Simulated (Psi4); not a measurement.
# SeF2 (SMILES F[Se]F): B2PLYP/def2-TZVP (density fitting for correlation, ints tolerance 1e-08, sweep point 4)

Aim: the vertical singlet–triplet gap of SeF2 at B2PLYP/def2-TZVP (density fitting for correlation, ints tolerance 1e-08, sweep point 4), from 2 runs. 

Program for the calculation: Psi4 1.11.

4 further runs of the same task are left out: 4 set aside as unsound or not needed.

### Step 1. Starting point

SeF2 has 3 atoms, charge 0, and is taken as a singlet. As SMILES, `F[Se]F`. The shape comes from GFN2-xTB, which is rough for such elements, and wasn't checked as a minimum.

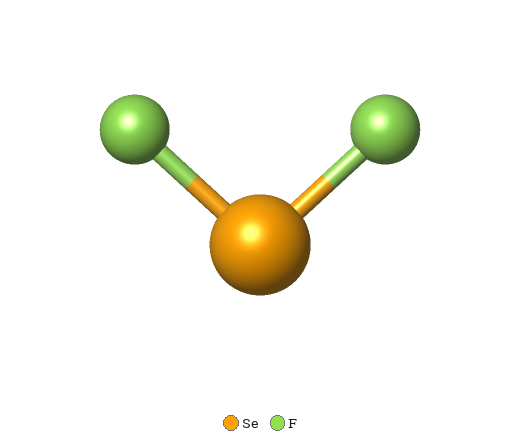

Viewed from a chosen angle; selenium orange, fluorine green.

### Step 2. The energy at B2PLYP/def2-TZVP (density fitting for correlation, ints tolerance 1e-08, sweep point 4)

Contents of run.py:

```python
import psi4

psi4.set_memory('1600 MB')
psi4.set_num_threads(1)
psi4.core.set_output_file('output.dat', False)

m = psi4.geometry("""
0 1
Se     0.00861715    -0.01490994    -1.52973330
F      2.48814570    -0.03533788     0.78172301
F     -2.49676285     0.05024782     0.74802919
units bohr
symmetry c1
""")

psi4.set_options({
    'basis': 'def2-TZVP',
    'puream': True,
    'scf_type': 'direct',
    'dft_radial_points': 99,
    'dft_spherical_points': 590,
    'num_frozen_docc': 11,
    'ints_tolerance': 1e-08,
    'maxiter': 60,
})

energy_value = psi4.energy("B2PLYP", molecule=m)
print(f'B2PLYP energy: {energy_value:.10f} Eh')
```

Run with:

```console
$ python run.py
```

output.dat:

```text
[...]
  Running in c1 symmetry.
[...]
  Nuclear repulsion =  196.869731916517082
[...]
  Multiplicity = 1
[...]
  Nalpha       = 26
  Nbeta        = 26
[...]
    Number of basis functions: 110
[...]
   @DF-RKS iter   1: -2600.09876068829726   -2.72152e+00   1.65890e-02 ADIIS/DIIS
[...]
   @RKS iter  10: -2600.55726471532944   -3.51383e-08   3.60722e-07 DIIS
[...]
    Orbital Energies [Eh]
    ---------------------
    Doubly Occupied:
       1A   -456.928800     2A    -59.264879     3A    -53.130492
       4A    -53.129457     5A    -53.124784     6A    -25.378851
       7A    -25.378483     8A     -8.390592     9A     -6.250605
      10A     -6.247025    11A     -6.230795    12A     -2.456779
      13A     -2.455482    14A     -2.439819    15A     -2.436545
      16A     -2.432723    17A     -1.370261    18A     -1.346335
      19A     -0.818261    20A     -0.595072    21A     -0.570832
      22A     -0.561860    23A     -0.532790    24A     -0.514900
      25A     -0.498040    26A     -0.320121
[...]
  @RKS Final Energy: -2600.55726471532944
   => Energetics <=
    Nuclear Repulsion Energy =            196.8697319165170825
    One-Electron Energy =               -4012.8805539527984365
    Two-Electron Energy =                1266.8824327256475044
    DFT Exchange-Correlation Energy =     -51.4288754046958374
    Empirical Dispersion Energy =           0.0000000000000000
    VV10 Nonlocal Energy =                  0.0000000000000000
    Total Energy =                      -2600.5572647153294383
[...]
 Multipole Moments:
 ------------------------------------------------------------------------------------
     Multipole            Electronic (a.u.)      Nuclear  (a.u.)        Total (a.u.)
 ------------------------------------------------------------------------------------
 L = 1.  Multiply by 2.5417464519 to convert [e a0] to [Debye]
 Dipole X            :         -0.0203246            0.0165478           -0.0037768
 Dipole Y            :         -3.8902441            2.8531050           -1.0371391
 Dipole Z            :          0.0000000            0.0000000            0.0000000
 Magnitude           :                                                    1.0371459
[...]
```

On the terminal:

```text
B2PLYP energy: -2600.8087574017 Eh
```

Run time: 10 s. Hardware: 1 thread of Intel Xeon Platinum 8488C (Sapphire Rapids), shared host; peak memory 0.67 GiB.

### Step 3. The triplet at the same level

Contents of calc.py:

```python
import psi4

psi4.set_memory('1600 MB')
psi4.set_num_threads(1)
psi4.set_output_file('run.log', False)

mol = psi4.geometry("""
0 3
Se     0.00861715    -0.01490994    -1.52973330
F      2.48814570    -0.03533788     0.78172301
F     -2.49676285     0.05024782     0.74802919
units bohr
symmetry c1
""")

psi4.set_options({
    'basis': 'def2-TZVP',
    'reference': 'uks',
    'puream': True,
    'scf_type': 'direct',
    'dft_radial_points': 99,
    'dft_spherical_points': 590,
    'num_frozen_docc': 11,
    'ints_tolerance': 1e-08,
    'maxiter': 100,
})

energy_value, wavefunction = psi4.energy("b2plyp", molecule=mol, return_wfn=True)
print(f'total energy {energy_value:.8f} hartree = {energy_value * 27.211386:.5f} eV')
for k, v in sorted(psi4.core.scalar_variables().items()):
    print(f'{k:45s} {v:18.10f}')
```

Run with:

```console
$ python calc.py
```

run.log:

```text
[...]
  Running in c1 symmetry.
[...]
  Nuclear repulsion =  196.869731916517082
[...]
  Multiplicity = 3
[...]
  Nalpha       = 27
  Nbeta        = 25
[...]
    Number of basis functions: 110
[...]
   @DF-UKS iter   1: -2600.02608312880830   -2.64884e+00   1.65542e-02 ADIIS/DIIS
[...]
   @UKS iter  12: -2600.48801011590194   -3.87304e-08   4.98533e-07 DIIS
[...]
   @S^2 Observed:                2.012720566E+00
[...]
    Orbital Energies [Eh]
    ---------------------
    Alpha Occupied:
       1A   -456.943626     2A    -59.277978     3A    -53.143763
       4A    -53.142317     5A    -53.141599     6A    -25.369734
       7A    -25.368531     8A     -8.407587     9A     -6.263517
      10A     -6.259689    11A     -6.259045    12A     -2.462655
      13A     -2.462311    14A     -2.462238    15A     -2.458288
      16A     -2.457739    17A     -1.376047    18A     -1.350975
      19A     -0.861404    20A     -0.620271    21A     -0.575331
      22A     -0.573754    23A     -0.536806    24A     -0.527485
      25A     -0.507578    26A     -0.380547    27A     -0.251145
    Alpha Virtual:
[...]
  @UKS Final Energy: -2600.48801011590194
   => Energetics <=
    Nuclear Repulsion Energy =            196.8697319165170825
    One-Electron Energy =               -4012.5695046070181888
    Two-Electron Energy =                1266.6498782250407658
    DFT Exchange-Correlation Energy =     -51.4381156504416737
    Empirical Dispersion Energy =           0.0000000000000000
    VV10 Nonlocal Energy =                  0.0000000000000000
    Total Energy =                      -2600.4880101159019432
[...]
 Multipole Moments:
 ------------------------------------------------------------------------------------
     Multipole            Electronic (a.u.)      Nuclear  (a.u.)        Total (a.u.)
 ------------------------------------------------------------------------------------
 L = 1.  Multiply by 2.5417464519 to convert [e a0] to [Debye]
 Dipole X            :         -0.0187623            0.0165478           -0.0022144
 Dipole Y            :         -3.8174004            2.8531050           -0.9642954
 Dipole Z            :         -0.0000000            0.0000000           -0.0000000
 Magnitude           :                                                    0.9642979
[...]
```

Standard output:

```text
total energy -2600.73720105 hartree = -70769.66386 eV
B2PLYP DOUBLE-HYBRID CORRECTION ENERGY             -0.2491909391
B2PLYP TOTAL ENERGY                             -2600.7372010550
CURRENT ENERGY                                  -2600.7372010550
CURRENT REFERENCE ENERGY                        -2600.4880101159
DD SOLVATION ENERGY                                 0.0000000000
DFT FUNCTIONAL TOTAL ENERGY                     -2600.4880101159
DFT TOTAL ENERGY                                -2600.7372010550
DFT VV10 ENERGY                                     0.0000000000
DFT XC ENERGY                                     -51.4381156504
DOUBLE-HYBRID CORRECTION ENERGY                    -0.2491909391
GRID ELECTRONS ALPHA                               26.9999980240
GRID ELECTRONS BETA                                24.9999982726
GRID ELECTRONS TOTAL                               51.9999962967
NUCLEAR REPULSION ENERGY                          196.8697319165
ONE-ELECTRON ENERGY                             -4012.5695046070
PCM POLARIZATION ENERGY                             0.0000000000
PE ENERGY                                           0.0000000000
SCF ITERATION ENERGY                            -2600.4880101159
SCF ITERATIONS                                     12.0000000000
SCF TOTAL ENERGY                                -2600.4880101159
TWO-ELECTRON ENERGY                              1266.6498782250
XC GRID RADIAL POINTS                              99.0000000000
XC GRID SPHERICAL POINTS                          590.0000000000
XC GRID TOTAL POINTS                           168058.0000000000
```

Wall time 15 s (1 thread of Intel Xeon Platinum 8488C (Sapphire Rapids), shared host); peak memory 0.67 GiB.

### Step 4. Results

Level: B2PLYP/def2-TZVP (density fitting for correlation, ints tolerance 1e-08, sweep point 4), 11 core orbitals frozen.

| quantity | value |
| --- | --- |
| singlet: total energy | -2600.80876 Eh |
| singlet: HOMO energy (SCF part's orbitals) | -8.71 eV |
| singlet: LUMO energy (SCF part's orbitals) | -1.56 eV |
| singlet: HOMO–LUMO gap (SCF part's orbitals) | 7.15 eV |
| triplet: total energy | -2600.73720 Eh |
| triplet: HOMO energy (SCF part's orbitals) (highest over α and β) | -6.83 eV |
| triplet: LUMO energy (SCF part's orbitals) (lowest over α and β) | -3.46 eV |
| triplet: ⟨S²⟩ | 2.013 |
| vertical energy of the triplet above the singlet | 1.947 eV |

In words: At this shape the triplet lies 1.95 eV (188 kJ/mol) above the singlet.
